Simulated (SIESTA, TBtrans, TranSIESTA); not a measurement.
## 4 layers of MgO(001) between Au(100) leads (partly relaxed at zero bias, lead layers held): electron transport

Which level of theory is enough for the transmission of 4 layers of MgO(001) between Au(100) leads (partly relaxed at zero bias, lead layers held)? The current runs along the third cell vector; the first and last atoms are layers of the leads.

Main program and level: SIESTA 5.4.2, TranSIESTA 5.4.2 and TBtrans 5.4.2; PBE, numerical atomic orbitals (DZP), PseudoDojo norm-conserving files converted to PSML; periodic bulk run, in the first sound run; inputs show where later runs differ.

## Step 1: The starting structure

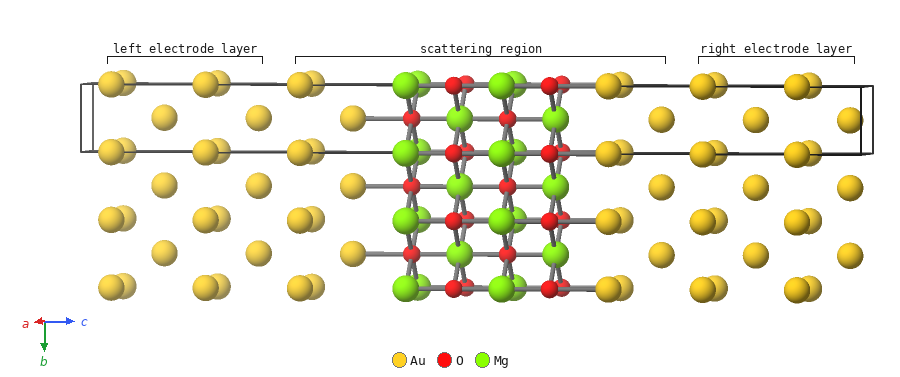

The starting structure, seen from the side, with the c axis across the page (gold yellow, oxygen red, magnesium green). 1×3×1 cells are drawn. Some periodic images of atoms are drawn too.

The cell holds 20 atoms: 12 Au, 4 O and 4 Mg. Cell: a = 2.949 Å, b = 2.949 Å, c = 34.495 Å, α = 90.0°, β = 90.0°, γ = 90.0°. Regions: left electrode layer, 4 atoms (4 Au); scattering region, 12 atoms (4 Au, 4 O and 4 Mg); right electrode layer, 4 atoms (4 Au). The structure's axis is c.

## Step 2: Relaxation with the leads held

Contact distances set the coupling to the leads, so they are relaxed before any transport step; the lead layers are held so that they stay copies of the electrode cell.

File RELAX.fdf:

```
SystemLabel RELAX
NumberOfAtoms 20
NumberOfSpecies 3
%block ChemicalSpeciesLabel
  1 79 Au
  2 8 O
  3 12 Mg
%endblock ChemicalSpeciesLabel
LatticeConstant 1.0 Ang
%block LatticeVectors
  2.948635 0.000000 0.000000
  0.000000 2.948635 0.000000
  0.000000 0.000000 34.495000
%endblock LatticeVectors
AtomicCoordinatesFormat Ang
%block AtomicCoordinatesAndAtomicSpecies
  0.000000 0.000000 1.042500 1
  1.474318 1.474318 3.127500 1
  0.000000 0.000000 5.212500 1
  1.474318 1.474318 7.297500 1
  0.000000 0.000000 9.382500 1
  1.474318 1.474318 11.467500 1
  1.474318 1.474318 14.067500 2
  0.000000 0.000000 14.067500 3
  0.000000 0.000000 16.187500 2
  1.474318 1.474318 16.187500 3
  1.474318 1.474318 18.307500 2
  0.000000 0.000000 18.307500 3
  0.000000 0.000000 20.427500 2
  1.474318 1.474318 20.427500 3
  0.000000 0.000000 23.027500 1
  1.474318 1.474318 25.112500 1
  0.000000 0.000000 27.197500 1
  1.474318 1.474318 29.282500 1
  0.000000 0.000000 31.367500 1
  1.474318 1.474318 33.452500 1
%endblock AtomicCoordinatesAndAtomicSpecies
XC.Functional GGA
XC.Authors PBE
PAO.BasisSize DZP
PAO.EnergyShift 0.01 Ry
PAO.SplitNorm 0.15
Mesh.Cutoff 250 Ry
ElectronicTemperature 800 K
Spin non-polarized
MaxSCFIterations 70
SCF.MustConverge true
SCF.DM.Tolerance 0.001
SCF.H.Tolerance 0.01 eV
SCF.Mixer.Method Pulay
SCF.Mixer.Weight 0.05
SCF.Mixer.History 10
WriteMullikenPop 1
%block kgrid.MonkhorstPack
  6 0 0 0.0
  0 6 0 0.0
  0 0 2 0.0
%endblock kgrid.MonkhorstPack
Diag.ParallelOverK true
MD.TypeOfRun Broyden
MD.Steps 16
MD.MaxForceTol 0.08 eV/Ang
MD.MaxDispl 0.15 Ang
Geometry.Must.Converge false
WriteForces true
WriteMDXmol true
%block Geometry.Constraints
  atom [1 -- 4]
  atom [17 -- 20]
%endblock Geometry.Constraints
```

The run is started by

```
$ OMP_NUM_THREADS=1 mpirun -n 8 siesta RELAX.fdf > relax.out
```

Log:

```text
[set-up: chosen lines alone; mixer, timer, moment and ruler lines and repeats of a warning are left out throughout]
                           *  WELCOME TO SIESTA  *
reinit: Reading from file RELAX.fdf
reinit: System Label: RELAX
Semicore shell(s) with  8 electrons included in the valence for Au
Semicore shell(s) with  8 electrons included in the valence for Mg
%block PAO.Basis                 # Define Basis set
# WARNING: This information might be incomplete!
Au                    5                    # Species label, number of l-shells
 n=5   0   1                         # n, l, Nzeta
   2.437
   1.000
 n=6   0   2                         # n, l, Nzeta
   6.130      4.444
   1.000      1.000
 n=5   1   1                         # n, l, Nzeta
   2.867
   1.000
 n=6   1   1                         # n, l, Nzeta
   6.130
   1.000
 n=5   2   2                         # n, l, Nzeta
   4.668      3.122
   1.000      1.000
O                     2                    # Species label, number of l-shells
 n=2   0   2                         # n, l, Nzeta
   3.532      2.299
[... further lines left out ...]
   scf:   66   534141.894089   435186.963789   435186.936256414.585183********************
   scf:   67   414094.312846   421634.276395   421634.243856 69.066943********************
   scf:   68   379876.387868   400521.341777   400521.316774198.008909********************
   scf:   69   445379.545516   422087.243258   422087.221325214.846907********************
   scf:   70   420979.123019   421387.282488   421387.261822109.767622********************
SCF_NOT_CONV: SCF did not converge in maximum number of steps (required).
[...]
Stopping Program from Node:    0
```

Run time: 5.4 min. Hardware: 8 MPI ranks of Arm Neoverse V2, shared host; peak memory 1.6 GiB.

The run stopped without converging, so none of its numbers is a property of the system.

One of the self-consistent cycles on the way hit its cap; the geometry one move past that of the least force is carried on.

## Step 3: The electrode

This step: PBE, numerical atomic orbitals (DZP), PseudoDojo norm-conserving files converted to PSML; periodic bulk run (SIESTA 5.4.2).

System of this step: principal layer of the lead. Symmetry: Fm-3m, No. 225, cubic system. Conventional cell: a = 4.170 Å, b = 4.170 Å, c = 4.170 Å, α = 90.00°, β = 90.00°, γ = 90.00°. Au has 12 Au at 2.95 Å nearest.

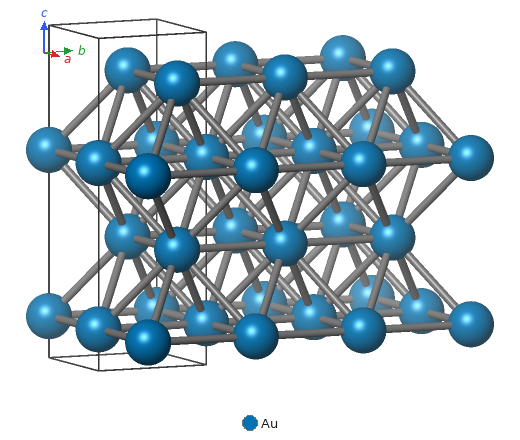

The cell of this step (gold blue). 2×3×1 cells are drawn. Some periodic images of atoms are drawn too.

The half-infinite leads enter through self-energies, which come from the Hamiltonian of one bulk principal layer. This run also gives the lead's Fermi level, to which the junction is matched.

File ELEC.fdf:

```
SystemLabel ELEC
NumberOfAtoms 4
NumberOfSpecies 3
%block ChemicalSpeciesLabel
  1 79 Au
  2 8 O
  3 12 Mg
%endblock ChemicalSpeciesLabel
LatticeConstant 1.0 Ang
%block LatticeVectors
  2.948635 0.000000 0.000000
  0.000000 2.948635 0.000000
  0.000000 0.000000 8.340000
%endblock LatticeVectors
AtomicCoordinatesFormat Ang
%block AtomicCoordinatesAndAtomicSpecies
  0.000000 0.000000 1.042500 1
  1.474318 1.474318 3.127500 1
  0.000000 0.000000 5.212500 1
  1.474318 1.474318 7.297500 1
%endblock AtomicCoordinatesAndAtomicSpecies
XC.Functional GGA
XC.Authors PBE
PAO.BasisSize DZP
PAO.EnergyShift 0.01 Ry
PAO.SplitNorm 0.15
Mesh.Cutoff 300 Ry
ElectronicTemperature 300 K
Spin non-polarized
MaxSCFIterations 200
SCF.MustConverge true
SCF.DM.Tolerance 0.0001
SCF.H.Tolerance 0.001 eV
SCF.Mixer.Method Pulay
SCF.Mixer.Weight 0.05
SCF.Mixer.History 10
WriteMullikenPop 1
%block kgrid.MonkhorstPack
  10 0 0 0.0
  0 10 0 0.0
  0 0 12 0.0
%endblock kgrid.MonkhorstPack
Diag.ParallelOverK true
TS.HS.Save true
TS.DE.Save true
```

The run is started by

```
$ OMP_NUM_THREADS=1 mpirun -n 8 siesta ELEC.fdf > dzp.lead.out
```

Log:

```text
[set-up: chosen lines alone; mixer, timer, moment and ruler lines and repeats of a warning are left out throughout]
                           *  WELCOME TO SIESTA  *
reinit: Reading from file ELEC.fdf
reinit: System Label: ELEC
Semicore shell(s) with  8 electrons included in the valence for Au
Semicore shell(s) with  8 electrons included in the valence for Mg
%block PAO.Basis                 # Define Basis set
# WARNING: This information might be incomplete!
Au                    5                    # Species label, number of l-shells
 n=5   0   1                         # n, l, Nzeta
   2.437
   1.000
 n=6   0   2                         # n, l, Nzeta
   6.130      4.444
   1.000      1.000
 n=5   1   1                         # n, l, Nzeta
   2.867
   1.000
 n=6   1   1                         # n, l, Nzeta
   6.130
   1.000
 n=5   2   2                         # n, l, Nzeta
   4.668      3.122
   1.000      1.000
O                     2                    # Species label, number of l-shells
 n=2   0   2                         # n, l, Nzeta
   3.532      2.299
   1.000      1.000
 n=2   1   2 P   1                   # n, l, Nzeta, Polarization, NzetaPol
   4.300      2.782
   1.000      1.000
Mg                    4                    # Species label, number of l-shells
 n=2   0   1                         # n, l, Nzeta
   2.332
   1.000
 n=3   0   2                         # n, l, Nzeta
   7.124      5.248
   1.000      1.000
 n=2   1   1                         # n, l, Nzeta
   2.593
   1.000
 n=3   1   1                         # n, l, Nzeta
   7.124
   1.000
%endblock PAO.Basis
siesta: System type = bulk
initatomlists: Number of atoms, orbitals, and projectors:      4    76   100
redata: Spin configuration                          = none
redata: Mesh Cutoff                                 =   300.0000 Ry
redata: Max. number of SCF Iter                     =      200
Total number of electrons:    76.000000
siesta: k-grid: Number of k-points = 660
Attempting to read DM from file... Failed...
InitMesh: MESH = 32 x 32 x 90 = 92160
InitMesh: Mesh cutoff (required, used) =   300.000   321.851 Ry
[...]
iscf     Eharris(eV)        E_KS(eV)     FreeEng(eV)     dDmax    Ef(eV) dHmax(eV)
   scf:    1   -16092.784867   -16112.467434   -16112.471942  1.787945  0.631340 12.001559
   scf:    2   -16118.298302   -16115.436039   -16115.440260  0.102286  0.353362 10.620249
   scf:    3   -16130.434177   -16125.903196   -16125.906714  0.648263 -1.442355  0.136045
   scf:    4   -16125.871098   -16125.890259   -16125.893683  0.018762 -1.513485  0.258978
   scf:    5   -16125.912508   -16125.904945   -16125.908507  0.017784 -1.565467  0.027566
   scf:    6   -16125.903676   -16125.904481   -16125.908062  0.004289 -1.556071  0.050522
   scf:    7   -16125.905256   -16125.904973   -16125.908539  0.003198 -1.553857  0.006355
   scf:    8   -16125.904980   -16125.904977   -16125.908543  0.000300 -1.554951  0.000699
mix: Pulay -- inversion failed, > SVD [rank/size] 3 / 7
   scf:    9   -16125.904978   -16125.904977   -16125.908543  0.000038 -1.555093  0.000080
SCF Convergence by DM+H criterion
max |DM_out - DM_in|         :     0.0000380481
max |H_out - H_in|      (eV) :     0.0000799936
SCF cycle converged after 9 iterations
[...]
siesta: E_KS(eV) =           -16125.9050
[...]
Max    0.005074    constrained
[...]
siesta: Final energy (eV):
siesta:  Band Struct. =   -2503.349806
siesta:       Kinetic =    4621.134144
siesta:       Hartree =    2960.153385
siesta:         Edftu =       0.000000
siesta:       Eso     =       0.000000
siesta:    Ext. field =       0.000000
siesta:         Exch. =   -2668.231951
siesta:         Corr. =    -164.988900
siesta:     Bulk bias =       0.000000
siesta:   Exch.-corr. =   -2833.220852
siesta:  Ion-electron =  -11011.815154
siesta:       Ion-ion =   -9862.156501
siesta:       Ekinion =       0.000000
siesta: D3 dispersion =       0.000000
siesta:         Total =  -16125.904977
siesta:         Fermi =      -1.555093
[...]
WARNING: BASIS_ENTHALPY and BASIS_HARRIS_ENTHALPY files are deprecated. They will be removed in future releases.
[...]
Mulliken Atomic Populations:
Atom #   charge [q] valence [e]  Species
     1    -0.000000   19.000000  Au
     2     0.000000   19.000000  Au
     3    -0.000000   19.000000  Au
     4     0.000000   19.000000  Au
--------------------
 Total     0.000000
[...]
Job completed
Job completed
```

Wall time 5.8 s (8 MPI ranks); peak memory 1.3 GiB.

Numbers from this step:

```
free energy                                    : -16125.9085 eV
Fermi energy                                   : -1.555 eV
orbitals                                       : 76
largest coupling past the next principal layer : 0 eV
```

SIESTA lists orbital radii in bohr. The longest on the lead's atoms, 6.13 bohr, is 3.24 Å, so two such orbitals overlap up to 6.49 Å; the nearest atoms of layers two apart are 10.63 Å apart. The projectors of the pseudopotentials let the Hamiltonian reach a little farther than the overlap.

A principal layer may touch only the next one. The stored Hamiltonian has no element past the next layer.

(Part 1 of 4 ends here.)

[Logs are printed without paths, hosts, clocks, repeated set-up lines and the standing remarks that a program may print on its own settings, such as how far it seeks lower states.]

[Hosts, paths, dates, database ids (printed as entryN), source tags and the programs' standing remarks are cut or masked in the printed files.]

[The hand estimate by Mott's formula is printed only where it lies within 25 % of the full integral.]
